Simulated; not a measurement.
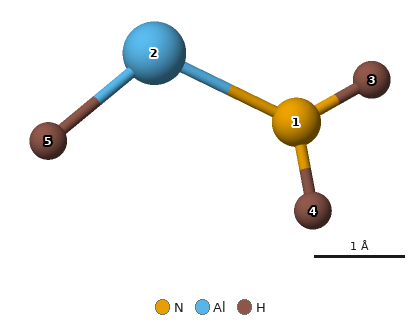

Fig. 1: The structure as given in the input (ball-and-stick view, seen at a tilt; atoms are numbered from 1 in the order of the input). Sticks mark near contacts. Bond lengths as drawn: Al–H 1.60 Å, Al–N 1.77 Å and H–N 1.01 Å.

**AlNH3: geometry relaxation**

AlNH3, multiplicity 2, computed with wB97X-V/def2-SVP, UKS.

The geometry comes from this level: PBE0-D4/def2-TZVP. Figures and captions count atoms from 1; the log counts them from 0 in places.

## What the program printed
```
The last accepted step is kept in runs//last_step.txt (removed where the run ends without a failure and the disk answers)
Functional definition: wB97X-V
  name "wB97X-V"
  parameter omega = 0.3/bohr
  parameter cx = 0.167
  parameter cx1 = 0.603
  parameter cx2 = 1.194
  parameter css0 = 0.556
  parameter css1 = -0.257
  parameter cos0 = 1.219
  parameter cos1 = -1.850
  parameter b = 6.0
  parameter c = 0.01
  exchange = spin_sum(e_x_unif_sr(omega)*poly(b97_u_x, 1 - cx, cx1, cx2)) + cx*exact_x_sr(omega) + exact_x_lr(omega)
  correlation = spin_sum(e_c_pw_same_spin*poly(b97_u_same, css0, css1))
      + integral(e_c_pw_opposite_spin*poly(b97_u_opposite, cos0, cos1)) + vv10(b, c)
492 factors; integrals over basis functions are off by at most 3.5e-4 eV
159 factors; integrals over basis functions are off by at most 1.5e-6 eV
mean field evaluation 1: about -8125.5959 eV, gradient 3.2e1 eV
mean field evaluation 2: about -8125.0351 eV, gradient 3.4e1 eV
mean field evaluation 4: about -8130.1963 eV, gradient 5.3e-1 eV
mean field evaluation 8: about -8130.2107 eV, gradient 2.3e-2 eV
mean field evaluation 16: about -8130.2107 eV, gradient 3.5e-5 eV
mean field -8130.21071677 eV, -298.7797329866 hartree, gradient 3.5e-5 eV, S^2 0.751910; 0 other end points of the search recorded, 0 dependent functions left out
the calculation of the forces begins
reference -8130.21071625 eV, -298.7797329674 hartree; 12, 11 occupied and 35, 36 virtual orbitals, 492 factors
relax step   1: F+E_penalty+E_count = -8130.21071677 eV  Δ(F+E_penalty+E_count) = +0.000e0 eV  max|allowed force component| = 3.522e-1 eV/Å  Δτ_max = 0.0000 Å  (27 SCF iters, accepted)
these checks for a lower state are left out or cut short: starts, cluster_reference, orbital_swaps, neighbouring_geometries, increment
492 factors; integrals over basis functions are off by at most 3.7e-4 eV
159 factors; integrals over basis functions are off by at most 1.5e-6 eV
mean field -8130.21448188 eV, -298.7798713519 hartree, gradient 9.8e-6 eV, S^2 0.751925; 0 other end points of the search recorded, 0 dependent functions left out
the calculation of the forces begins
reference -8130.21448135 eV, -298.7798713325 hartree; 12, 11 occupied and 35, 36 virtual orbitals, 492 factors
relax step   2: F+E_penalty+E_count = -8130.21448188 eV  Δ(F+E_penalty+E_count) = -3.765e-3 eV  max|allowed force component| = 8.096e-2 eV/Å  Δτ_max = 0.0074 Å  (26 SCF iters, accepted)
these checks for a lower state are left out or cut short: starts, cluster_reference, orbital_swaps, neighbouring_geometries, increment
492 factors; integrals over basis functions are off by at most 3.7e-4 eV
159 factors; integrals over basis functions are off by at most 1.5e-6 eV
mean field -8130.21482605 eV, -298.7798839997 hartree, gradient 2.1e-5 eV, S^2 0.751934; 0 other end points of the search recorded, 0 dependent functions left out
the calculation of the forces begins
reference -8130.21482552 eV, -298.7798839801 hartree; 12, 11 occupied and 35, 36 virtual orbitals, 492 factors
relax step   3: F+E_penalty+E_count = -8130.21482605 eV  Δ(F+E_penalty+E_count) = -3.442e-4 eV  max|allowed force component| = 1.492e-2 eV/Å  Δτ_max = 0.0032 Å  (26 SCF iters, accepted)
these checks for a lower state are left out or cut short: starts, cluster_reference, orbital_swaps, neighbouring_geometries, increment
492 factors; integrals over basis functions are off by at most 3.7e-4 eV
159 factors; integrals over basis functions are off by at most 1.5e-6 eV
mean field evaluation 32: about -8130.2149 eV, gradient 1.0e-4 eV
mean field -8130.21485374 eV, -298.7798850173 hartree, gradient 2.1e-5 eV, S^2 0.751929; 0 other end points of the search recorded, 0 dependent functions left out
the calculation of the forces begins
reference -8130.21485321 eV, -298.7798849978 hartree; 12, 11 occupied and 35, 36 virtual orbitals, 492 factors
relax step   4: F+E_penalty+E_count = -8130.21485374 eV  Δ(F+E_penalty+E_count) = -2.769e-5 eV  max|allowed force component| = 8.942e-3 eV/Å  Δτ_max = 0.0032 Å  (25 SCF iters, accepted)
```

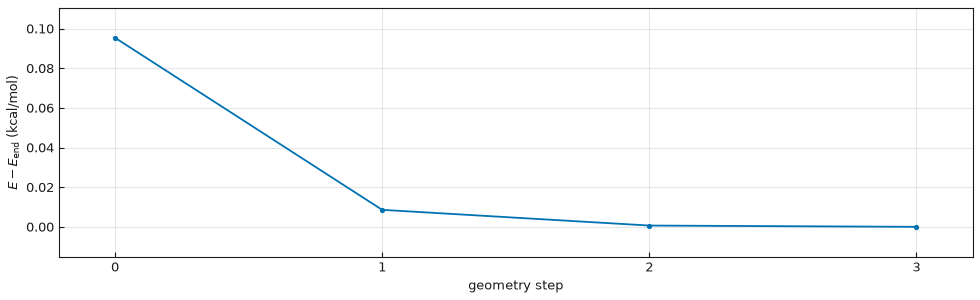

Fig. 2: Progress of the relaxation, step by step (the first geometry is step 0 here and step 1 in the log). The atom that moves furthest after the best rigid fit is H3 (0.011 Å). By element the largest moves are H 0.011 Å, Al 0.008 Å, N 0.003 Å. Among the contacts that change: N1–H3 1.007 → 1.016 Å, N1–Al2 1.774 → 1.781 Å. Over 3 geometry steps the energy falls by 0.10 kcal/mol. The largest force component goes from 0.35 to 0.0089 eV/Å. (Atoms are counted from 1 in the order of the input.)

```
492 factors; integrals over basis functions are off by at most 3.7e-4 eV
159 factors; integrals over basis functions are off by at most 1.5e-6 eV
mean field -8130.21485374 eV, -298.7798850173 hartree, gradient 2.1e-5 eV, S^2 0.751929; 1 other end points of the search recorded, 0 dependent functions left out
the calculation of the forces begins
reference -8130.21485321 eV, -298.7798849978 hartree; 12, 11 occupied and 35, 36 virtual orbitals, 492 factors
Total energy: -8130.21485321 eV, -298.7798849978 hartree
Atom 0 at    -0.114273    -0.661099     0.176443 Å, force    -0.006305    -0.001764    -0.003242 eV/Å
Atom 1 at     0.839788     0.841216     0.118634 Å, force     0.008942    -0.004389     0.008194 eV/Å
Atom 2 at     0.146858    -1.515499     0.659493 Å, force     0.003413     0.001984     0.000205 eV/Å
Atom 3 at    -1.015416    -0.786850    -0.279269 Å, force    -0.000794     0.001027     0.000078 eV/Å
Atom 4 at     0.193043     2.048632    -0.716701 Å, force    -0.005257     0.003142    -0.005236 eV/Å
Dipole moment:    -0.074178    -0.264718     0.062214 e Å
```

## Trajectory as extended XYZ (Å, eV, eV/Å), 4 frames, from step=1 to step=4
```
5
Properties=species:S:1:pos:R:3:forces:R:3 step=1 energy=-8130.21072
N    -0.1166   -0.6608    0.1751    0.1737   0.2575  -0.0042
Al    0.8366    0.8339    0.1208    0.0963   0.1506  -0.0054
H     0.1485   -1.5053    0.6555    0.0773  -0.3522   0.1819
H    -1.0103   -0.7828   -0.2774   -0.3449  -0.0679  -0.1664
H     0.1918    2.0414   -0.7154   -0.0023   0.0119  -0.0058
5
Properties=species:S:1:pos:R:3:forces:R:3 step=2 energy=-8130.21448
N    -0.1157   -0.6613    0.1752    0.0322   0.0403   0.0035
Al    0.8376    0.8378    0.1198    0.0465   0.0719  -0.0025
H     0.1499   -1.5116    0.6592   -0.0019  -0.0810   0.0302
H    -1.0156   -0.7855   -0.2792   -0.0746  -0.0309  -0.0301
H     0.1937    2.0469   -0.7164   -0.0022  -0.0004  -0.0011
5
Properties=species:S:1:pos:R:3:forces:R:3 step=3 energy=-8130.21483
N    -0.1166   -0.6604    0.1778    0.0111   0.0014  -0.0031
Al    0.8396    0.8403    0.1196    0.0020   0.0093  -0.0008
H     0.1497   -1.5146    0.6585   -0.0149  -0.0019  -0.0039
H    -1.0165   -0.7871   -0.2801    0.0020  -0.0078   0.0072
H     0.1938    2.0481   -0.7172   -0.0002  -0.0011   0.0007
5
Properties=species:S:1:pos:R:3:forces:R:3 step=4 energy=-8130.21485
N    -0.1143   -0.6611    0.1764   -0.0063  -0.0018  -0.0032
Al    0.8398    0.8412    0.1186    0.0089  -0.0044   0.0082
H     0.1469   -1.5155    0.6595    0.0034   0.0020   0.0002
H    -1.0154   -0.7869   -0.2793   -0.0008   0.0010   0.0001
H     0.1930    2.0486   -0.7167   -0.0053   0.0031  -0.0052
```

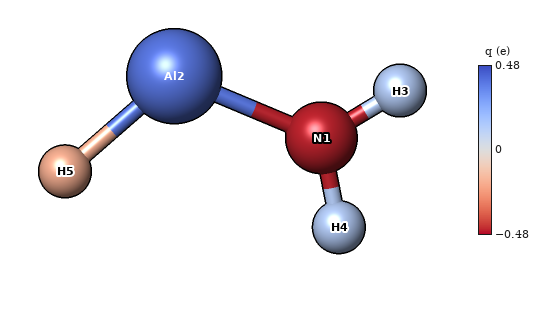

Fig. 3: Mulliken charges, as the colour of each atom (ball-and-stick view, seen on its broad side; atoms are numbered from 1 in the order of the input). By element: N −0.45, Al +0.38 and H −0.18 to +0.13 e.

This output came from the following input.

## Input file
```yaml
crystal:
  periodic: [false, false, false]
  atoms:
    - {symbol: N, position_ang: [-0.116600, -0.660800, 0.175100]}
    - {symbol: Al, position_ang: [0.836600, 0.833900, 0.120800]}
    - {symbol: H, position_ang: [0.148500, -1.505300, 0.655500]}
    - {symbol: H, position_ang: [-1.010300, -0.782800, -0.277400]}
    - {symbol: H, position_ang: [0.191800, 2.041400, -0.715400]}
basis:
  gaussian: {orbitals: def2-SVP}
magnetization: {spin_polarized: true, initial_magnetization: 1}
hamiltonian: {xc: {name: wB97X-V}}
relax: {}
```

Launch command:
```bash
dft run molecule.yaml --threads 1 --pin off --max-ram 3480MiB --events-out events.jsonl --progress --plain --runs-dir runs
```

## Key numbers

```csv
quantity,value
outcome,converged
total energy,−298.779885 hartree
basis functions,47
largest force,0.013 eV/Å
⟨S²⟩,0.752
SCF solution under orbital rotations,stable
dipole moment,1.35 D
hardware,"1 thread of Arm Neoverse V2, 112 GiB of memory available, shared host"
wall time,23 s
peak memory,0.18 GiB
```
